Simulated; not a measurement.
# Spin valve Rh(100) / 4 Fe(100) / 4 Rh(100) / 4 Fe(100) / Rh(100) and its spacer series, part 3 of 3

Aim: conductance with parallel and antiparallel films against the spacer's thickness, first Rh(100) / 4 Fe(100) / 4 Rh(100) / 4 Fe(100) / Rh(100).

unnamed code; plane-wave DFT, PBE, PAW files, collinear spin; ballistic transport by layer matching (Landauer), zero bias; PAW set soft_1.

So far, junction conductance per cell (G₀): step 2 (parallel, 4-layer spacer) 0.531; step 3 (other starting moments, alignment antiparallel) 0.338; step 6 (22 atoms, spacer layers 5) 0.512; step 7 (22 atoms, spacer layers 5, alignment antiparallel) 0.326.

In doubt: warnings of the run leave room for a lower electronic state (steps 2, 7, 11), so energies may not be the lowest and differences between runs may mislead.

## (10) Parallel, 6-layer spacer, spacer layers 6

The spacer grows to 6 layers, parallel moments first.

This step: plane-wave DFT, PBE, PAW files, collinear spin; ballistic transport by layer matching (Landauer), zero bias; PAW set soft_1.

System of this step: Rh(100) / 4 Fe(100) / 6 Rh(100) / 4 Fe(100) / Rh(100). The cell holds 22 atoms: 14 Rh and 8 Fe. Cell: a = 2.689 Å, b = 2.689 Å, c = 39.649 Å, α = 90.0°, β = 90.0°, γ = 90.0°. It derives from Rh and Fe. Regions: lead, 8 atoms (8 Rh); films, 14 atoms (8 Fe and 6 Rh). The structure is stacked along c, and the current runs across the ab planes.

File input.yaml:

```yaml
crystal:
  lattice:
    - [2.6891977995, 0.0, 0.0]
    - [0.0, 2.6891977995, 0.0]
    - [0.0, 0.0, 39.6494775762]
  atoms:
    - { symbol: Rh, position: [0.0, 0.0, 0.0239795089] }
    - { symbol: Rh, position: [0.5, 0.5, 0.0719385267] }
    - { symbol: Rh, position: [0.0, 0.0, 0.1198975444] }
    - { symbol: Rh, position: [0.5, 0.5, 0.1678565622] }
    - { symbol: Fe, position: [0.0, 0.0, 0.2123719306], spin: 3.0 }
    - { symbol: Fe, position: [0.5, 0.5, 0.2534436494], spin: 3.0 }
    - { symbol: Fe, position: [0.0, 0.0, 0.2945153683], spin: 3.0 }
    - { symbol: Fe, position: [0.5, 0.5, 0.3355870872], spin: 3.0 }
    - { symbol: Rh, position: [0.0, 0.0, 0.3801024556] }
    - { symbol: Rh, position: [0.5, 0.5, 0.4280614733] }
    - { symbol: Rh, position: [0.0, 0.0, 0.4760204911] }
    - { symbol: Rh, position: [0.5, 0.5, 0.5239795089] }
    - { symbol: Rh, position: [0.0, 0.0, 0.5719385267] }
    - { symbol: Rh, position: [0.5, 0.5, 0.6198975444] }
    - { symbol: Fe, position: [0.0, 0.0, 0.6644129128], spin: 3.0 }
    - { symbol: Fe, position: [0.5, 0.5, 0.7054846317], spin: 3.0 }
    - { symbol: Fe, position: [0.0, 0.0, 0.7465563506], spin: 3.0 }
    - { symbol: Fe, position: [0.5, 0.5, 0.7876280694], spin: 3.0 }
    - { symbol: Rh, position: [0.0, 0.0, 0.8321434378] }
    - { symbol: Rh, position: [0.5, 0.5, 0.8801024556] }
    - { symbol: Rh, position: [0.0, 0.0, 0.9280614733] }
    - { symbol: Rh, position: [0.5, 0.5, 0.9760204911] }
magnetization:
  spin_polarized: true
kpoints:
  mp_grid: { grid: [15, 15, 1] }
hamiltonian:
  xc: pbe
  pseudopotentials: { kind: paw, paw: { folder: soft_1 } }
scf:
  occupations: { method: fermi_dirac, width: 0.05 }
output:
  transmission:
    leads: [[0, 1]]
    kmesh: [24, 24]
    e_range: [-0.27, 0.27]
    de: 0.036
  write_potential: true
  write_density: true
  volumetric_format: npy
```

Launch:

```
$ dft run input.yaml --threads 8 --pin off --max-ram 15360MiB --backend cpu --events-out ev --progress --plain --runs-dir out
```

Numbers of over 12 decimals in the logs are rounded to 6 here.

Output:

```text
[...]
Crystal: 22 atoms, lattice volume = 286.736 Å³
Basis set: ecut = 420 eV, 5689 PW (Γ)
Bands: 234, of which v1, the nominal top of the filled ones, is band 183 counted from 1 (182 counted from 0)
Symmetry: 16 space group operations
[...]
k-points: 36 of 225
[...]
Starting moments: Σ|m| = 24 μB on 8 of 22 sites
[...]
points     : 91, standing for a mesh of 24 x 24
[...]
filled         : 9.9 meV over the level at which it is neutral
    channels       : 2.152778e0 up, 2.152778e0 down
[...]
slowest decay  : 0.0139 /Å at (0.4167, 0.2917)
  junction   : crystal 0 to crystal 0, 0.70 to 38.45 Å
    transmission   : 6.265510e-1 up, 3.682193e-1 down
[...]
resistance     : 1.3933e-3 Ω µm² beyond half of each lead's own
[key lines of the parts left out:]
SCF converged after 25 iterations
Magnetization: 20.2446 μB (193.1223 up, 172.8777 down)
Free energy (F): -125484.574175 eV
Fermi energy:    20.901578 eV
```

Elapsed: 3.6 min, on 8 threads of Intel Xeon at 2.70GHz, shared host; peak memory 4.8 GiB.

This step gave:

```
free energy                                                                : -125484.5742 eV
energy at zero smearing                                                    : -125484.4694 eV
magnetization                                                              : 20.24 μB
absolute magnetization                                                     : 22.39 μB
step of the lead's potential                                               : 10.7 meV
lead conductance per cell                                                  : 2.168 G₀
conductance of the junction                                                : 5.34e14 S/m²
junction conductance per cell                                              : 0.4988 G₀
estimated errors of the junction's conductance                             : 1.7, 1, 8.4, 94, 0.4 % (energy step, band edges, k-mesh, leads' steps, distance from neutral)
area resistance that the stack adds (contact term taken off, spin by spin) : 1.393 fΩ m²
```

Per spin. The transmission, zone mean by energy, zero at the Fermi level:

| energy (eV) | T up | T down |
| --- | --- | --- |
| -0.270 | 0.752 | 0.309 |
| -0.234 | 0.764 | 0.394 |
| -0.198 | 0.745 | 0.352 |
| -0.162 | 0.702 | 0.376 |
| -0.126 | 0.705 | 0.360 |
| -0.090 | 0.674 | 0.364 |
| -0.054 | 0.635 | 0.381 |
| -0.018 | 0.658 | 0.336 |
| 0.018 | 0.627 | 0.368 |
| 0.054 | 0.632 | 0.351 |
| 0.090 | 0.638 | 0.317 |
| 0.126 | 0.656 | 0.317 |
| 0.162 | 0.679 | 0.314 |
| 0.198 | 0.668 | 0.343 |
| 0.234 | 0.737 | 0.350 |
| 0.270 | 0.700 | 0.380 |

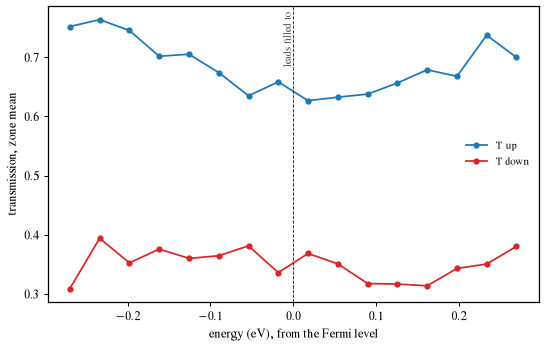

Transmission, zone mean against energy.

The conductance of the junction is 5.3e14 S/m², 53 % over the 3.5e14 S/m² of the last finished run. The estimate from the leads' steps, 94 %, is larger still.

## (11) Antiparallel, 6-layer spacer, spacer layers 6, alignment antiparallel

The second film's moments are reversed.

Edit input.yaml of step 10 so:

```diff
@@ -20,6 +20,6 @@
     - { symbol: Rh, position: [0.5, 0.5, 0.6198975444] }
-    - { symbol: Fe, position: [0.0, 0.0, 0.6644129128], spin: 3.0 }
-    - { symbol: Fe, position: [0.5, 0.5, 0.7054846317], spin: 3.0 }
-    - { symbol: Fe, position: [0.0, 0.0, 0.7465563506], spin: 3.0 }
-    - { symbol: Fe, position: [0.5, 0.5, 0.7876280694], spin: 3.0 }
+    - { symbol: Fe, position: [0.0, 0.0, 0.6644129128], spin: -3.0 }
+    - { symbol: Fe, position: [0.5, 0.5, 0.7054846317], spin: -3.0 }
+    - { symbol: Fe, position: [0.0, 0.0, 0.7465563506], spin: -3.0 }
+    - { symbol: Fe, position: [0.5, 0.5, 0.7876280694], spin: -3.0 }
     - { symbol: Rh, position: [0.0, 0.0, 0.8321434378] }
```

Output:

```text
[...]
Crystal: 22 atoms, lattice volume = 286.736 Å³
Basis set: ecut = 420 eV, 5689 PW (Γ)
Bands: 234, of which v1, the nominal top of the filled ones, is band 183 counted from 1 (182 counted from 0)
Symmetry: 8 space group operations
[...]
k-points: 36 of 225
[...]
Starting moments: Σ|m| = 24 μB on 8 of 22 sites
[...]
points     : 91, standing for a mesh of 24 x 24
[...]
filled         : 7.2 meV over the level at which it is neutral
    channels       : 2.166667e0 up, 2.152778e0 down
[...]
slowest decay  : 0.0151 /Å at (0.4167, 0.2917)
  junction   : crystal 0 to crystal 0, 0.70 to 38.45 Å
    transmission   : 2.958969e-1 up, 2.959235e-1 down
[...]
resistance     : 2.4675e-3 Ω µm² beyond half of each lead's own
[key lines of the parts left out:]
SCF converged after 25 iterations
Magnetization: -0.0000 μB (183.0000 up, 183.0000 down)
Free energy (F): -125484.569089 eV
Fermi energy:    20.901482 eV
```

The job ended after 5.2 min (8 threads; peak memory 5.1 GiB; 33 min of CPU time).

This step gave:

```yaml
free_energy: -125484.5691 eV
energy_at_zero_smearing: -125484.4627 eV
absolute_magnetization: 22.46 μB
step_of_the_lead_s_potential: 12.1 meV
lead_conductance_per_cell: 2.167 G₀
conductance_of_the_junction: 3.45e14 S/m²
junction_conductance_per_cell: 0.3221 G₀
estimated_errors_of_the_junction_s_conductance: 0.2, 0.2, 18.2, 18.9, 0.8 % (energy step, band edges, k-mesh, leads' steps, distance from neutral)
area_resistance_that_the_stack_adds_contact_term_taken_off_spin_by_spin: 2.468 fΩ m²
```

Per spin. Table of transmission, zone mean by energy, zero at the Fermi level:

| energy (eV) | T up | T down |
| --- | --- | --- |
| -0.270 | 0.301 | 0.302 |
| -0.234 | 0.291 | 0.291 |
| -0.198 | 0.331 | 0.330 |
| -0.162 | 0.301 | 0.301 |
| -0.126 | 0.337 | 0.337 |
| -0.090 | 0.349 | 0.349 |
| -0.054 | 0.342 | 0.346 |
| -0.018 | 0.328 | 0.327 |
| 0.018 | 0.296 | 0.296 |
| 0.054 | 0.284 | 0.285 |
| 0.090 | 0.335 | 0.331 |
| 0.126 | 0.306 | 0.306 |
| 0.162 | 0.320 | 0.320 |
| 0.198 | 0.327 | 0.327 |
| 0.234 | 0.342 | 0.348 |
| 0.270 | 0.328 | 0.330 |

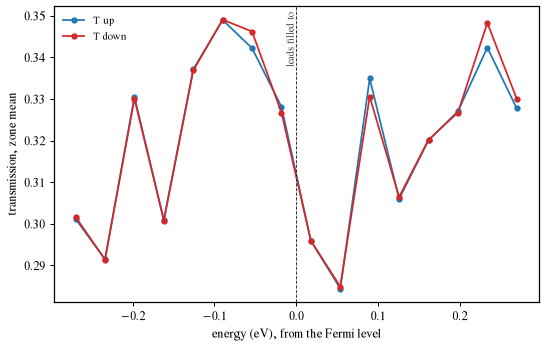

Transmission, zone mean against energy.

The conductance of the junction is 3.5e14 S/m², 35 % under the 5.3e14 S/m² of the last finished run.

## (12) The ladder

Times are for 8 threads of Intel Xeon at 2.70GHz, shared host. The runs compared:

| no. | spacer layers | alignment | conductance of the junction (S/m²) | magnetization (μB) | time | memory (GiB) |
| --- | --- | --- | --- | --- | --- | --- |
| 1 | 4 | parallel | 5.68e14 | 20.42 | 4.5 min | 4.0 |
| 2 | 4 | antiparallel | 3.62e14 | 1.79e-9 | 5 min | 4.3 |
| 3 | 5 | parallel | 5.48e14 | 20.21 | 4.1 min | 4.8 |
| 4 | 5 | antiparallel | 3.49e14 | 1.62e-7 | 5 min | 5.1 |
| 5 | 6 | parallel | 5.34e14 | 20.24 | 3.6 min | 4.8 |
| 6 | 6 | antiparallel | 3.45e14 | -1.51e-8 | 5.2 min | 5.1 |

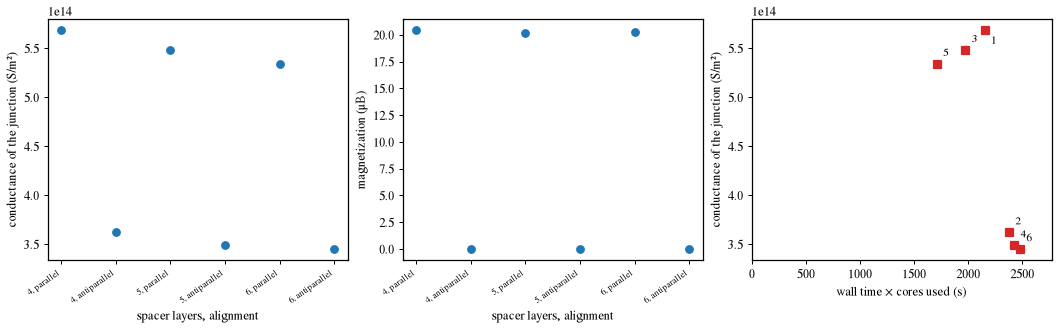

The series as plots; the last panel sets the first result against cost, with the runs numbered as in the table.

## (13) Magnetoresistance, 6-layer spacer

This step: plane-wave DFT, PBE, PAW files, collinear spin; ballistic transport by layer matching (Landauer), zero bias; (parallel - antiparallel) / antiparallel conductance; PAW set soft_1.

Numbers from this step:

```
parallel          : 5.34e14
antiparallel      : 3.45e14
magnetoresistance : 54.88 %
```

Parallel films pass 0.534 and antiparallel ones 0.345×10¹⁵ S/m², a magnetoresistance of 55 %: one spin passes both films easily only when they are parallel.

## (14) Coupling energy, 6-layer spacer

This step: plane-wave DFT, PBE, PAW files, collinear spin; ballistic transport by layer matching (Landauer), zero bias; (E parallel - E antiparallel) / 2A, printed in mJ/m^2; PAW set soft_1.

Numbers from this step:

| Property | Result |
| --- | --- |
| E parallel less E antiparallel | -0.006706 eV |
| coupling of the two films | -7.428 mJ/m² |

The parallel state lies lower, by 6.7 meV per cell.

## (15) Magnetoresistance against the spacer

This step: plane-wave DFT, PBE, PAW files, collinear spin; ballistic transport by layer matching (Landauer), zero bias; against the spacer's thickness; PAW set soft_1.

Magnetoresistance against spacer:

| spacer (layers) | magnetoresistance (%) |
| --- | --- |
| 4.000 | 56.9 |
| 5.000 | 57.1 |
| 6.000 | 54.9 |

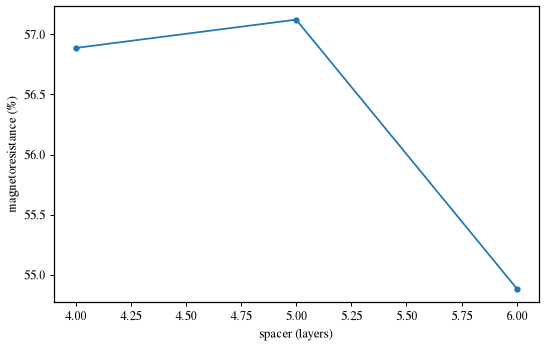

Magnetoresistance, plotted against spacer.

## (16) Coupling against the spacer

Table of coupling of the two films by spacer:

| spacer (layers) | coupling of the two films (mJ/m²) |
| --- | --- |
| 4.000 | 27.6 |
| 5.000 | -8.54 |
| 6.000 | -7.43 |

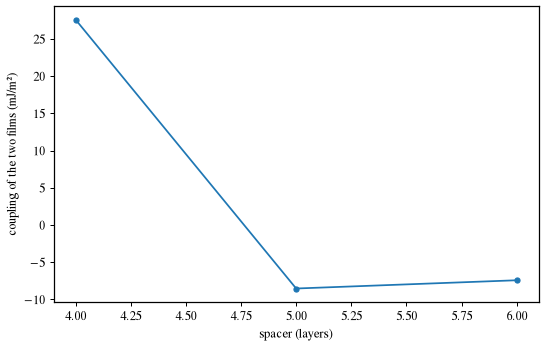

Coupling of the two films, plotted against spacer.

## (17) Summary of results

```yaml
magnetoresistance_4_spacer_layers: 56.9 %
magnetoresistance_5_spacer_layers: 57.1 %
magnetoresistance_6_spacer_layers: 54.9 %
e_parallel_less_e_antiparallel_4_spacer_layers: 24.9 meV
e_parallel_less_e_antiparallel_5_spacer_layers: -7.71 meV
e_parallel_less_e_antiparallel_6_spacer_layers: -6.71 meV
```

In words: The ballistic magnetoresistance lies between 55 and 57 % over these spacers. The energy difference changes sign 1 time along the series. Oscillations are known from such multilayers, but so few spacers, one k-point along the stack and the coupling across the lead don't show one. The cell repeats, so the films also couple across the lead, and with one k-point along the stack and this mesh differences under about 1 meV aren't converged. Interfaces are ideal and not relaxed. One magnetic start was tried for each arrangement, and the two spins conduct in parallel without mixing. The program's error estimates for the conductances, leads' steps apart, run from 7.9 to 18 %. The program's estimate of the error from the leads' steps alone runs to 3106 %, although the steps are small; only longer leads would test it. Fe(100) is compressed by 6.2 % in plane to fit Rh(100), at its own atomic volume.

[Logs are printed without paths, hosts, clocks, repeated set-up lines and the standing remarks that a program may print on its own settings, such as how far it seeks lower states.]

[Hosts, paths, dates, database ids (printed as entryN), source tags and the programs' standing remarks are cut or masked in the printed files.]
